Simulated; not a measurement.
# AlH5O3Si: molecular dynamics

The plan is to follow the molecule's vibrations and see whether its bonds hold. The start is relaxed first. Runs: 100 steps of 0.25 fs under a Langevin thermostat at 700 K; 100 steps of 1 fs at constant energy (fourth-order Milne integrator), with velocities drawn for 200 K; 100 steps of 0.5 fs under a Langevin thermostat at 2000 K.

All numbers below are computed with an electronic-structure code (RKS PBE-D4/def2-SVP).

**1. The system as given**

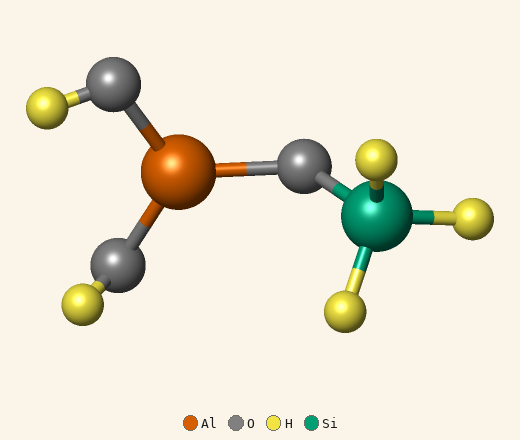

The starting structure, seen from a chosen angle (aluminium orange, oxygen grey, hydrogen yellow, silicon teal).

As a file:

```xyz
10

Al    0.0000    0.0000    0.0000
O     0.0000    0.0000    1.7800
H    -0.9095   -0.2814    2.1171
O     1.5415    0.0000   -0.8900
Si    2.3874   -1.3760   -1.3520
H     1.4599   -2.3514   -1.9176
H     3.3882   -1.0195   -2.3535
H     3.0504   -1.9546   -0.1870
O    -1.5415    0.0000   -0.8900
H    -2.0512   -0.8467   -0.6815
```

**2. Relaxing the start**

The input, input.yaml:

```yaml
crystal:
  periodic: [false, false, false]
  atoms:
    - { symbol: Al, position_ang: [0.0, 0.0, 0.0] }
    - { symbol: O, position_ang: [0.0, 0.0, 1.78] }
    - { symbol: H, position_ang: [-0.9095, -0.2814, 2.1171] }
    - { symbol: O, position_ang: [1.5415, 0.0, -0.89] }
    - { symbol: Si, position_ang: [2.3874, -1.376, -1.352] }
    - { symbol: H, position_ang: [1.4599, -2.3514, -1.9176] }
    - { symbol: H, position_ang: [3.3882, -1.0195, -2.3535] }
    - { symbol: H, position_ang: [3.0504, -1.9546, -0.187] }
    - { symbol: O, position_ang: [-1.5415, 0.0, -0.89] }
    - { symbol: H, position_ang: [-2.0512, -0.8467, -0.6815] }
basis:
  gaussian: { orbitals: def2-SVP }
hamiltonian:
  xc: pbe
  dispersion: d4
relax:
  f_tol: 0.02
  max_steps: 40
output:
  orbitals: {}
```

On the command line:

```
dft run input.yaml --threads 2 --pin off --max-ram 3072MiB --backend cpu --events-out ev --progress --plain --runs-dir out
```

What it wrote, shortened:

```text
Warning: RAYON_NUM_THREADS=2 ignored (pool sized by the plan → 2); use --threads N
[...]
Functional definition: PBE
[...]
1108 factors; their error is unknown
[...]
mean field -20677.77995050 eV, -759.8943972782 hartree, gradient 1.8e-5 eV, S^2 0.000000; 0 other end points of the search recorded, 0 dependent functions left out
[...]
reference -20677.77999456 eV, -759.8943988973 hartree; 28, 28 occupied and 75, 75 virtual orbitals, 1108 factors
relax step   1: F+E_penalty+E_count = -20677.96797694 eV  Δ(F+E_penalty+E_count) = +0.000e0 eV  max|allowed force component| = 1.438e0 eV/Å  Δτ_max = 0.0000 Å  (27 SCF iters, accepted)
[...]
relax step   4: F+E_penalty+E_count = -20678.42031247 eV  Δ(F+E_penalty+E_count) = -5.363e-2 eV  max|allowed force component| = 1.945e-1 eV/Å  Δτ_max = 0.2000 Å  (32 SCF iters, accepted)
[...]
relax step   7: F+E_penalty+E_count = -20678.47662344 eV  Δ(F+E_penalty+E_count) = +1.273e-3 eV  max|allowed force component| = 4.345e-1 eV/Å  Δτ_max = 0.1043 Å  (29 SCF iters, rejected (line search))
[...]
relax step  10: F+E_penalty+E_count = -20678.48245426 eV  Δ(F+E_penalty+E_count) = +2.475e-3 eV  max|allowed force component| = 1.134e-1 eV/Å  Δτ_max = 0.0526 Å  (29 SCF iters, rejected (line search))
[...]
relax step  13: F+E_penalty+E_count = -20678.48766474 eV  Δ(F+E_penalty+E_count) = -3.439e-5 eV  max|allowed force component| = 7.902e-2 eV/Å  Δτ_max = 0.0811 Å  (29 SCF iters, accepted)
[...]
relax step  14: F+E_penalty+E_count = -20678.48812598 eV  Δ(F+E_penalty+E_count) = -4.612e-4 eV  max|allowed force component| = 3.336e-2 eV/Å  Δτ_max = 0.0302 Å  (29 SCF iters, accepted)
[...]
relax step  15: F+E_penalty+E_count = -20678.48853490 eV  Δ(F+E_penalty+E_count) = -4.089e-4 eV  max|allowed force component| = 2.212e-3 eV/Å  Δτ_max = 0.0152 Å  (29 SCF iters, accepted)
1108 factors; their error is unknown
[...]
mean field -20678.30105234 eV, -759.9135474174 hartree, gradient 1.6e-5 eV, S^2 0.000000; 1 other end points of the search recorded, 0 dependent functions left out
[...]
reference -20678.30109626 eV, -759.9135490316 hartree; 28, 28 occupied and 75, 75 virtual orbitals, 1108 factors
Total energy: -20678.48857882 eV, -759.9204388887 hartree
Atom 0 at    -0.232945    -0.388527     0.082448 Å, force     0.000989    -0.000713    -0.002212 eV/Å
Atom 1 at    -0.145213    -0.002975     1.747132 Å, force    -0.000066    -0.001243     0.001530 eV/Å
Atom 2 at    -0.892682     0.326000     2.267574 Å, force     0.000538     0.000948     0.000010 eV/Å
Atom 3 at     1.185878    -0.960418    -0.648197 Å, force    -0.000633     0.001051    -0.000265 eV/Å
Atom 4 at     2.550090    -1.521021    -1.397432 Å, force     0.000617    -0.000204     0.000842 eV/Å
Atom 5 at     2.220712    -2.687238    -2.292701 Å, force    -0.000278    -0.000104    -0.000261 eV/Å
Atom 6 at     3.171961    -0.434719    -2.236107 Å, force     0.000502    -0.000100    -0.000349 eV/Å
Atom 7 at     3.563659    -1.976500    -0.380209 Å, force    -0.000963     0.000524     0.000302 eV/Å
Atom 8 at    -1.617420    -0.249865    -0.913634 Å, force    -0.000556     0.000087     0.000816 eV/Å
Atom 9 at    -2.478840     0.065663    -0.603374 Å, force    -0.000150    -0.000248    -0.000414 eV/Å
Dipole moment:    -0.544327     0.216732     0.278684 e Å
```

Run time: 27 s. Hardware: 2 threads of Arm Neoverse V2, shared host; peak memory 0.14 GiB.

Relaxation path:

```csv
step,energy from step 1 (eV),largest force component (eV/Å)
1,0.0000,1.4375
2,-0.1920,1.7825
3,-0.3987,0.4880
4,-0.4523,0.1945
5,-0.4891,0.1577
6,-0.5099,0.0857
7x,-0.5086,0.4345
8,-0.5136,0.0461
9,-0.5170,0.0768
10x,-0.5145,0.1134
11,-0.5182,0.0440
12,-0.5197,0.0549
13,-0.5197,0.0790
14,-0.5201,0.0334
15,-0.5206,0.0022
```

Step 1 is the start. 2 steps were tried and not accepted (7, 10; marked x where the table lists them).

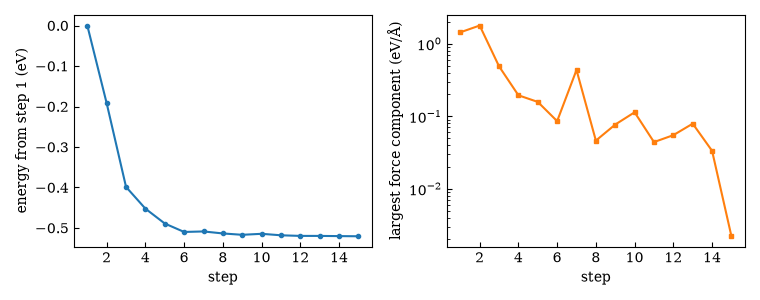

Energy and largest force along the relaxation.

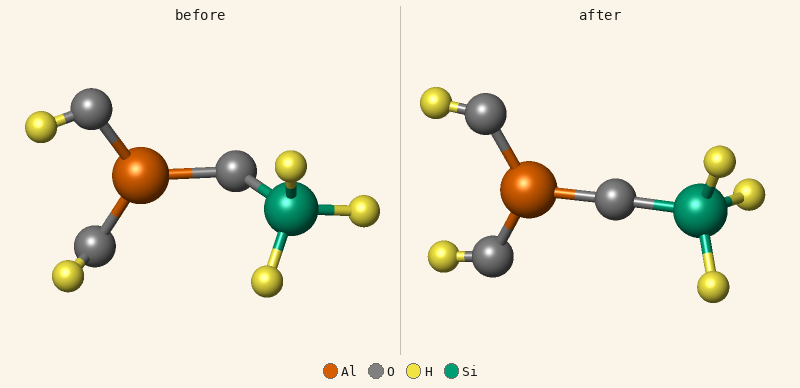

Before and after, at one scale.

After: Bond lengths: Al1–O2 1.711 Å, O2–H3 0.968 Å, Al1–O4 1.695 Å, O4–Si5 1.654 Å, Si5–H6 1.507 Å, Si5–H7 1.507 Å, Si5–H8 1.506 Å, Al1–O9 1.711 Å, O9–H10 0.968 Å. Angles: Al1–O2–H3 124.0°, O2–Al1–O4 116.9°, O2–Al1–O9 126.1°, O4–Al1–O9 117.0°, Al1–O4–Si5 178.6°, O4–Si5–H6 110.6°, O4–Si5–H7 110.4°, O4–Si5–H8 110.6°, H6–Si5–H7 108.5°, H6–Si5–H8 108.3°, H7–Si5–H8 108.4°, Al1–O9–H10 124.0°.

**3. Run 1**

100 steps of 0.25 fs under a Langevin thermostat at 700 K, from the relaxed start.

The input, input.yaml:

```yaml
crystal:
  periodic: [false, false, false]
  atoms:
    - { symbol: Al, position_ang: [-0.232945, -0.388527, 0.082448] }
    - { symbol: O, position_ang: [-0.145213, -0.002975, 1.747132] }
    - { symbol: H, position_ang: [-0.892682, 0.326, 2.267574] }
    - { symbol: O, position_ang: [1.185878, -0.960418, -0.648197] }
    - { symbol: Si, position_ang: [2.55009, -1.521021, -1.397432] }
    - { symbol: H, position_ang: [2.220712, -2.687238, -2.292701] }
    - { symbol: H, position_ang: [3.171961, -0.434719, -2.236107] }
    - { symbol: H, position_ang: [3.563659, -1.9765, -0.380209] }
    - { symbol: O, position_ang: [-1.61742, -0.249865, -0.913634] }
    - { symbol: H, position_ang: [-2.47884, 0.065663, -0.603374] }
basis:
  gaussian: { orbitals: def2-SVP }
hamiltonian:
  xc: pbe
  dispersion: d4
md:
  timestep: 0.25
  n_steps: 100
  ensemble: nvt_langevin
  temperature: 700.0
  initial_velocities: maxwell_boltzmann
  seed: 664866
  friction: 0.001
```

On the command line:

```
dft run input.yaml --threads 2 --pin off --max-ram 3072MiB --backend cpu --events-out ev --progress --plain --runs-dir out
```

What it wrote, shortened:

```text
Warning: RAYON_NUM_THREADS=2 ignored (pool sized by the plan → 2); use --threads N
[...]
[... 1 set-up line as earlier in the session ...]
[...]
1108 factors; their error is unknown
[...]
mean field -20678.30105017 eV, -759.9135473380 hartree, gradient 7.6e-5 eV, S^2 0.000000; 0 other end points of the search recorded, 0 dependent functions left out
[...]
reference -20678.30109411 eV, -759.9135489525 hartree; 28, 28 occupied and 75, 75 virtual orbitals, 1108 factors
md step     0: t =     0.00 fs  T =   630.0 K  F+E_penalty+E_count = -20678.48853274 eV  E_kin = 0.814338 eV  (27 SCF iters)
[...]
md step    12: t =     3.00 fs  T =   498.5 K  F+E_penalty+E_count = -20678.32411573 eV  E_kin = 0.644303 eV  (29 SCF iters)
[...]
md step    24: t =     6.00 fs  T =   413.2 K  F+E_penalty+E_count = -20678.23092126 eV  E_kin = 0.534166 eV  (31 SCF iters)
[...]
md step    36: t =     9.00 fs  T =   364.8 K  F+E_penalty+E_count = -20678.21091982 eV  E_kin = 0.471602 eV  (30 SCF iters)
[...]
md step    47: t =    11.75 fs  T =   293.5 K  F+E_penalty+E_count = -20678.12753299 eV  E_kin = 0.379346 eV  (32 SCF iters)
md step    48: t =    12.00 fs  T =   299.5 K  F+E_penalty+E_count = -20678.13332482 eV  E_kin = 0.387092 eV  (32 SCF iters)
```

**4. More of the same log: dynamics from the start**

Output, continued, shortened:

```text
md step    49: t =    12.25 fs  T =   303.3 K  F+E_penalty+E_count = -20678.14055512 eV  E_kin = 0.392016 eV  (31 SCF iters)
[...]
md step    62: t =    15.50 fs  T =   380.8 K  F+E_penalty+E_count = -20678.23753472 eV  E_kin = 0.492261 eV  (31 SCF iters)
[...]
md step    75: t =    18.75 fs  T =   318.2 K  F+E_penalty+E_count = -20678.15422409 eV  E_kin = 0.411332 eV  (31 SCF iters)
[...]
md step    88: t =    22.00 fs  T =   319.8 K  F+E_penalty+E_count = -20678.14151816 eV  E_kin = 0.413360 eV  (31 SCF iters)
[...]
md step    99: t =    24.75 fs  T =   289.2 K  F+E_penalty+E_count = -20678.08458739 eV  E_kin = 0.373847 eV  (31 SCF iters)
[...]
md step   100: t =    25.00 fs  T =   289.2 K  F+E_penalty+E_count = -20678.08119774 eV  E_kin = 0.373869 eV  (28 SCF iters)
Total energy: -20678.08124249 eV, -759.9054695547 hartree
Atom 0 at    -0.277596    -0.501766     0.141871 Å, force     2.327089     0.747803    -0.409812 eV/Å
Atom 1 at    -0.203503     0.005756     1.812906 Å, force     0.869848    -0.704833    -1.399178 eV/Å
Atom 2 at    -0.958663     0.207493     2.357071 Å, force    -0.747852     0.142627     0.446425 eV/Å
Atom 3 at     1.251214    -0.656387    -0.838656 Å, force    -1.828463    -0.061153     1.530046 eV/Å
Atom 4 at     2.577212    -1.502400    -1.371240 Å, force    -0.669322    -0.427967    -0.999658 eV/Å
Atom 5 at     2.143862    -2.803858    -2.157947 Å, force     0.300833     0.538670     0.843381 eV/Å
Atom 6 at     3.216102    -0.736613    -2.508067 Å, force     0.197384     0.132477     0.311868 eV/Å
Atom 7 at     3.514604    -1.748523    -0.218935 Å, force     0.096646    -0.169742    -0.138728 eV/Å
Atom 8 at    -1.619203    -0.395993    -0.880846 Å, force    -0.967947    -0.087390    -0.080300 eV/Å
Atom 9 at    -2.538470    -0.207290    -0.608290 Å, force     0.421784    -0.110492    -0.104044 eV/Å
Dipole moment:    -0.662860    -0.027952     0.474544 e Å
```

Run time: 2.8 min. Hardware: 2 threads of Arm Neoverse V2, shared host; peak memory 0.14 GiB.

**5. The trajectory**

One step in 4; energies are changes from step 0:

```csv
time (fs),T (K),potential energy change (meV/atom)
0.0,630,0.0
1.0,594,3.8
2.0,536,11.3
3.0,498,16.4
4.0,487,19.2
5.0,457,22.3
6.0,413,25.8
7.0,402,26.3
8.0,394,25.5
9.0,365,27.8
10.0,314,33.0
11.0,288,36.5
12.0,299,35.5
13.0,321,32.4
14.0,357,29.3
15.0,373,26.4
16.0,384,24.1
17.0,383,24.3
18.0,357,28.8
19.0,307,34.7
20.0,288,36.8
21.0,305,35.4
22.0,320,34.7
23.0,300,36.7
24.0,292,39.3
25.0,289,40.7
```

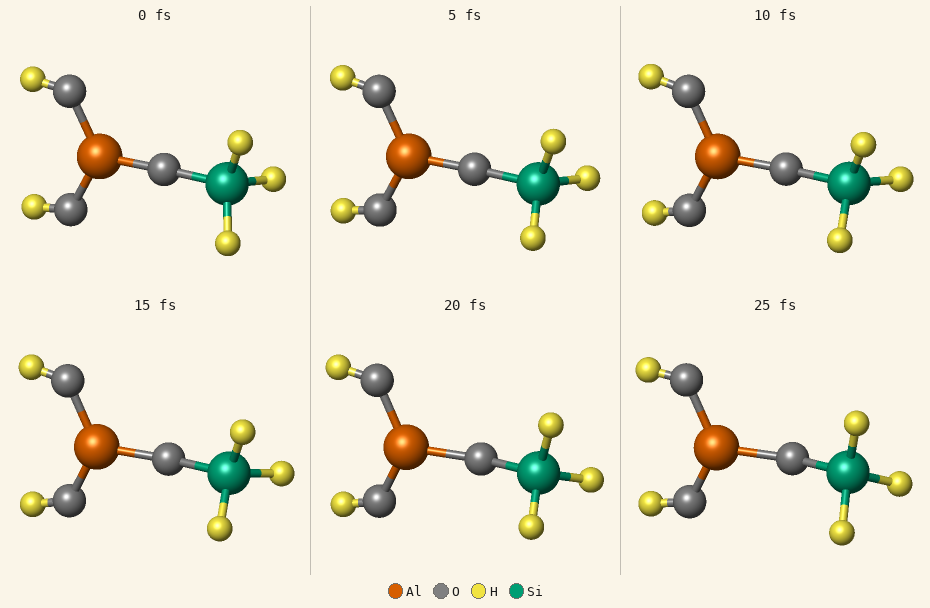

The system at six times, viewed from a chosen angle. Sticks join atoms within a bonding distance in each frame.

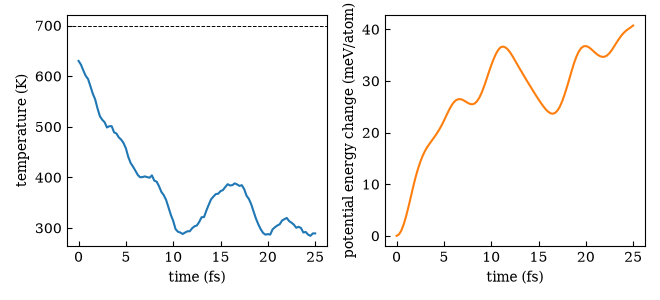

Traces against time; each panel has its own scale. The dashed line is the set temperature.

**6. Frames from the trajectory**

Extended XYZ, with forces in eV/Å:

```xyz
10
time_fs=3.0 T=498 dE=0.1644
Al   -0.234   -0.408    0.098   -0.810    0.301   -0.336
O    -0.152    0.003    1.744   -0.853    0.423    1.059
H    -0.901    0.327    2.312    0.923   -0.427   -0.779
O     1.172   -0.910   -0.668    1.379   -0.523   -0.641
Si    2.566   -1.521   -1.408    0.192    0.711    2.005
H     2.222   -2.709   -2.149   -0.301   -0.858   -0.829
H     3.246   -0.468   -2.229   -0.097    0.039   -0.150
H     3.642   -2.014   -0.358   -0.759    0.429   -0.557
O    -1.627   -0.263   -0.908    1.160   -0.391   -0.092
H    -2.491    0.037   -0.653   -0.834    0.297    0.321
10
time_fs=6.2 T=405 dE=0.2623
Al   -0.239   -0.429    0.114   -1.042    0.472   -0.543
O    -0.164    0.009    1.746    1.217   -0.494   -0.489
H    -0.856    0.306    2.309   -1.135    0.460    0.878
O     1.167   -0.857   -0.693    2.092   -0.823   -0.898
Si    2.582   -1.519   -1.412   -0.377    0.290    1.841
H     2.206   -2.792   -2.068   -0.151   -0.144   -0.572
H     3.320   -0.496   -2.238   -0.307   -0.094   -0.144
H     3.667   -2.029   -0.384   -0.773    0.514   -0.387
O    -1.631   -0.278   -0.902   -0.715    0.195    0.422
H    -2.550    0.024   -0.682    1.191   -0.376   -0.109
10
time_fs=9.5 T=341 dE=0.3032
Al   -0.247   -0.447    0.128   -0.821    0.472   -1.056
O    -0.172    0.012    1.750   -0.179    0.127    0.870
H    -0.882    0.311    2.350    0.319   -0.191   -0.381
O     1.172   -0.810   -0.721    1.944   -0.853   -0.668
Si    2.594   -1.515   -1.409   -1.648   -0.343    0.468
H     2.178   -2.886   -2.047    0.174    1.001   -0.071
H     3.365   -0.530   -2.262   -0.423   -0.131   -0.141
H     3.621   -2.003   -0.445    0.058    0.154    0.535
O    -1.638   -0.290   -0.896    1.425   -0.503    0.095
H    -2.526   -0.011   -0.710   -0.848    0.267    0.348
10
time_fs=12.5 T=305 dE=0.3400
Al   -0.257   -0.461    0.138   -0.113    0.443   -1.319
O    -0.179    0.014    1.759   -0.255    0.105    0.845
H    -0.893    0.307    2.361    0.409   -0.234   -0.465
O     1.187   -0.772   -0.749    1.234   -0.716   -0.167
Si    2.599   -1.512   -1.406   -2.321   -0.197   -0.358
H     2.163   -2.895   -2.037    0.244    1.078    0.030
H     3.374   -0.575   -2.301   -0.386   -0.058   -0.149
H     3.589   -1.962   -0.460    0.716   -0.163    1.187
O    -1.637   -0.306   -0.892    0.483   -0.254    0.210
H    -2.545   -0.030   -0.714   -0.011   -0.004    0.185
10
time_fs=15.5 T=381 dE=0.2510
Al   -0.268   -0.472    0.144    0.801    0.484   -1.221
O    -0.186    0.015    1.775    1.072   -0.572   -0.688
H    -0.884    0.292    2.349   -0.944    0.311    0.688
O     1.206   -0.740   -0.778    0.259   -0.511    0.430
Si    2.597   -1.512   -1.402   -1.273    0.244    0.404
H     2.174   -2.820   -2.027    0.004    0.144   -0.213
H     3.357   -0.630   -2.352   -0.232    0.071   -0.118
H     3.611   -1.930   -0.394    0.086    0.081    0.471
O    -1.633   -0.325   -0.889   -0.808    0.059    0.267
H    -2.566   -0.055   -0.708    1.036   -0.313   -0.021
10
time_fs=18.8 T=318 dE=0.3343
Al   -0.278   -0.484    0.148    1.558    0.543   -1.144
O    -0.191    0.015    1.788   -0.460   -0.065    0.334
H    -0.931    0.285    2.382    0.611   -0.305   -0.635
O     1.228   -0.708   -0.806   -0.756   -0.275    1.014
Si    2.590   -1.510   -1.395    0.188    1.095    1.392
H     2.185   -2.729   -2.038   -0.363   -1.210   -0.582
H     3.314   -0.684   -2.422   -0.049    0.159    0.050
H     3.640   -1.890   -0.286   -0.685    0.293   -0.548
O    -1.629   -0.347   -0.884    0.952   -0.474   -0.194
H    -2.526   -0.106   -0.696   -0.994    0.239    0.314
10
time_fs=22.0 T=320 dE=0.3470
Al   -0.281   -0.494    0.146    2.113    0.651   -0.735
O    -0.198    0.012    1.802    0.250   -0.451   -0.647
H    -0.942    0.246    2.374   -0.112   -0.037   -0.039
O     1.244   -0.681   -0.827   -1.504   -0.090    1.407
Si    2.583   -1.506   -1.384    0.212    0.334    0.552
H     2.165   -2.743   -2.096   -0.064   -0.503    0.073
H     3.261   -0.720   -2.482    0.087    0.151    0.248
H     3.601   -1.825   -0.222   -0.634    0.159   -0.771
O    -1.623   -0.371   -0.882   -0.769   -0.089   -0.059
H    -2.546   -0.153   -0.651    0.420   -0.124   -0.030
10
time_fs=25.0 T=289 dE=0.4073
Al   -0.278   -0.502    0.142    2.327    0.748   -0.410
O    -0.203    0.006    1.813    0.870   -0.705   -1.399
H    -0.959    0.207    2.357   -0.748    0.143    0.446
O     1.251   -0.656   -0.839   -1.829   -0.061    1.530
Si    2.577   -1.502   -1.371   -0.669   -0.428   -1.000
H     2.144   -2.804   -2.158    0.301    0.539    0.843
H     3.216   -0.737   -2.508    0.197    0.133    0.312
H     3.515   -1.748   -0.219    0.097   -0.170   -0.139
O    -1.619   -0.396   -0.881   -0.968   -0.087   -0.080
H    -2.538   -0.207   -0.608    0.422   -0.111   -0.104
```

On run 1: Against a set 700 K the second half averages 329 K with a spread of 36 K; 32 meV/atom has gone into potential energy, and a thermostat that acts over some 1000 fs has not made it up in 25 fs. The bonds all hold.

**7. Run 2**

100 steps of 1 fs at constant energy (fourth-order milne integrator), with velocities drawn for 200 K, starting from the last frame of an earlier run, with new velocities.

The input, input.yaml:

```yaml
crystal:
  periodic: [false, false, false]
  atoms:
    - { symbol: Al, position_ang: [-0.277596, -0.501766, 0.141871] }
    - { symbol: O, position_ang: [-0.203503, 0.005756, 1.812906] }
    - { symbol: H, position_ang: [-0.958663, 0.207493, 2.357071] }
    - { symbol: O, position_ang: [1.251214, -0.656387, -0.838656] }
    - { symbol: Si, position_ang: [2.577212, -1.5024, -1.37124] }
    - { symbol: H, position_ang: [2.143862, -2.803858, -2.157947] }
    - { symbol: H, position_ang: [3.216102, -0.736613, -2.508067] }
    - { symbol: H, position_ang: [3.514604, -1.748523, -0.218935] }
    - { symbol: O, position_ang: [-1.619203, -0.395993, -0.880846] }
    - { symbol: H, position_ang: [-2.53847, -0.20729, -0.60829] }
basis:
  gaussian: { orbitals: def2-SVP }
hamiltonian:
  xc: pbe
  dispersion: d4
md:
  timestep: 1.0
  n_steps: 100
  ensemble: nve_milne
  temperature: 200.0
  initial_velocities: maxwell_boltzmann
  seed: 382219
```

On the command line:

```
dft run input.yaml --threads 2 --pin off --max-ram 3072MiB --backend cpu --events-out ev --progress --plain --runs-dir out
```

What it wrote, shortened:

```text
Warning: RAYON_NUM_THREADS=2 ignored (pool sized by the plan → 2); use --threads N
[...]
[... 1 set-up line as earlier in the session ...]
[...]
1108 factors; their error is unknown
[...]
mean field -20677.89488094 eV, -759.8986208940 hartree, gradient 5.4e-5 eV, S^2 0.000000; 0 other end points of the search recorded, 0 dependent functions left out
[...]
reference -20677.89492556 eV, -759.8986225339 hartree; 28, 28 occupied and 75, 75 virtual orbitals, 1108 factors
md step     0: t =     0.00 fs  T =   200.0 K  F+E_penalty+E_count = -20678.08119744 eV  E_kin = 0.206816 eV  conserved = -20677.87438144 eV  (27 SCF iters)
[...]
md step    12: t =    12.00 fs  T =   332.5 K  F+E_penalty+E_count = -20678.21896895 eV  E_kin = 0.343799 eV  conserved = -20677.87516973 eV  (29 SCF iters, 3 dispersion substeps)
[...]
md step    24: t =    24.00 fs  T =   510.9 K  F+E_penalty+E_count = -20678.40299978 eV  E_kin = 0.528276 eV  conserved = -20677.87472372 eV  (29 SCF iters, 3 dispersion substeps)
[...]
md step    36: t =    36.00 fs  T =   319.0 K  F+E_penalty+E_count = -20678.20360108 eV  E_kin = 0.329854 eV  conserved = -20677.87374669 eV  (29 SCF iters, 3 dispersion substeps)
[...]
md step    48: t =    48.00 fs  T =   336.6 K  F+E_penalty+E_count = -20678.22348404 eV  E_kin = 0.348020 eV  conserved = -20677.87546380 eV  (29 SCF iters, 3 dispersion substeps)
md step    49: t =    49.00 fs  T =   338.2 K  F+E_penalty+E_count = -20678.22283861 eV  E_kin = 0.349715 eV  conserved = -20677.87312405 eV  (29 SCF iters, 3 dispersion substeps)
```

[end of part 1 of 2]
